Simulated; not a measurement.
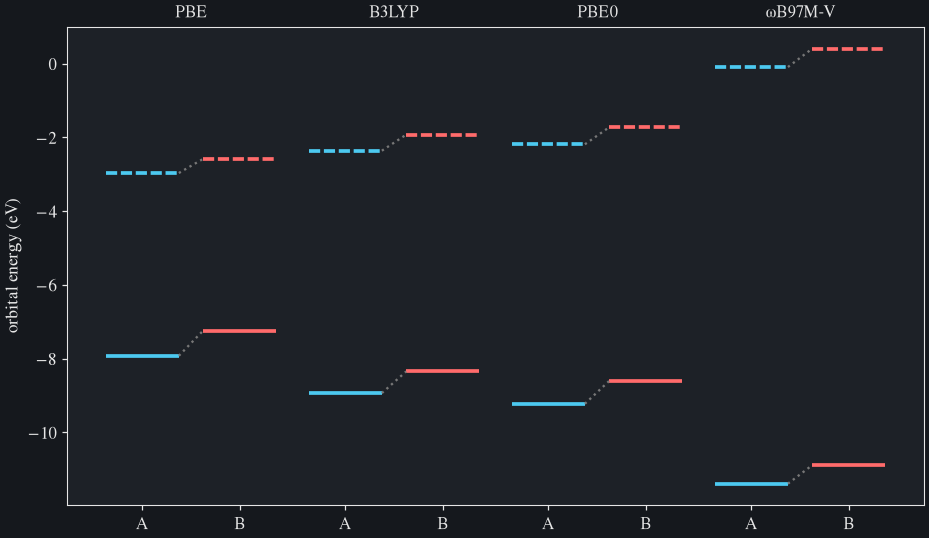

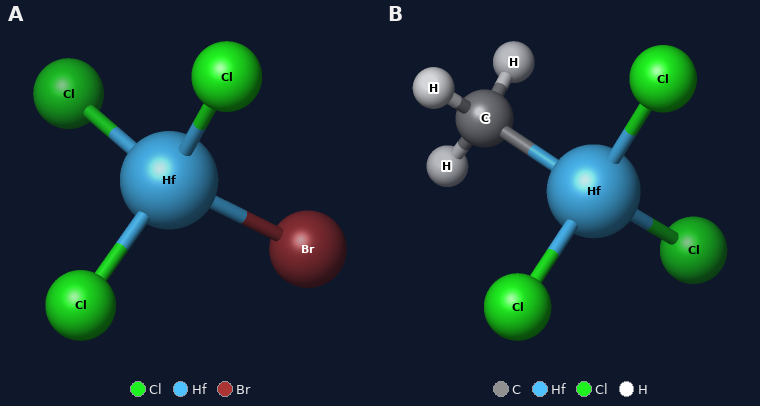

One change: A, HfBrCl₃ (SMILES [Cl][Hf]([Cl])([Cl])[Br]), becomes B, CH₃Cl₃Hf (SMILES [CH3][Hf]([Cl])([Cl])[Cl]). Br on Hf is replaced by CH₃. HOMO (solid) and LUMO (dashed) computed in def2-TZVPP at PBE0-D4/def2-TZVP geometries, both minima by their frequencies, gas phase. Empty levels above zero depend strongly on the basis.

**What does the change do to HOMO and LUMO?**

PBE: the HOMO rises by 0.69 eV, the LUMO rises by 0.38 eV, and the separation goes from 4.96 to 4.66 eV. B3LYP: the HOMO rises by 0.59 eV, the LUMO rises by 0.44 eV, and the separation goes from 6.57 to 6.42 eV. PBE0: the HOMO rises by 0.62 eV, the LUMO rises by 0.46 eV, and the separation goes from 7.04 to 6.88 eV. ωB97M-V: the HOMO rises by 0.50 eV, the LUMO rises by 0.50 eV, and the separation goes from 11.30 to 11.30 eV.

**Do the functionals agree on the effect?**

They agree on the direction for both levels; the HOMO shift lies between 0.50 and 0.69 eV and the LUMO shift between 0.38 and 0.50 eV, while the separations themselves differ by up to 6.6 eV between functionals.

Known limits of this run: core potentials past krypton; spin-orbit coupling is left out, and with Hf it can shift these values.
